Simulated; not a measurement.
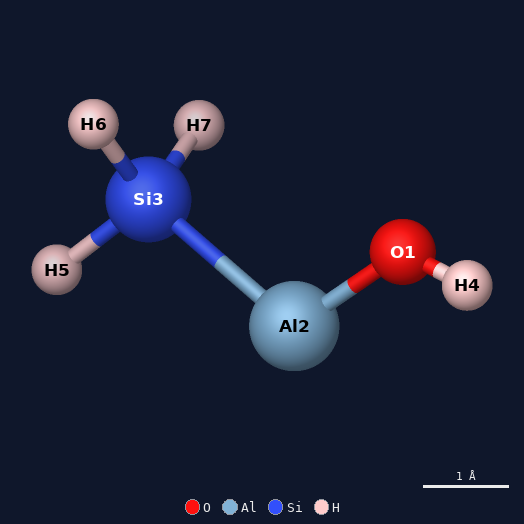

The view is orthographic, and the bar gives the scale. Charge 0, doublet. Computed geometry: PBE-D4/def2-SVP optimisation. No frequency run is at hand to confirm it as a minimum.

Reconstruct the coordinates (Å) as seen: x to the right, y up, z towards the viewer, origin at the mean of the atomic positions.

```xyz
7
AlH4OSi
O    1.96  -0.31   1.17
Al   0.67  -1.18   0.41
Si  -1.05   0.31  -0.63
H    2.72  -0.70   1.62
H   -2.14  -0.52  -1.27
H   -1.70   1.21   0.40
H   -0.45   1.19  -1.70
```

Time and hardware: the calculation behind this (7 atoms in its input) took 22 s of wall time on 2 threads of Intel Xeon 6975P-C. The host was shared, so the time is rough. The program was a development build.
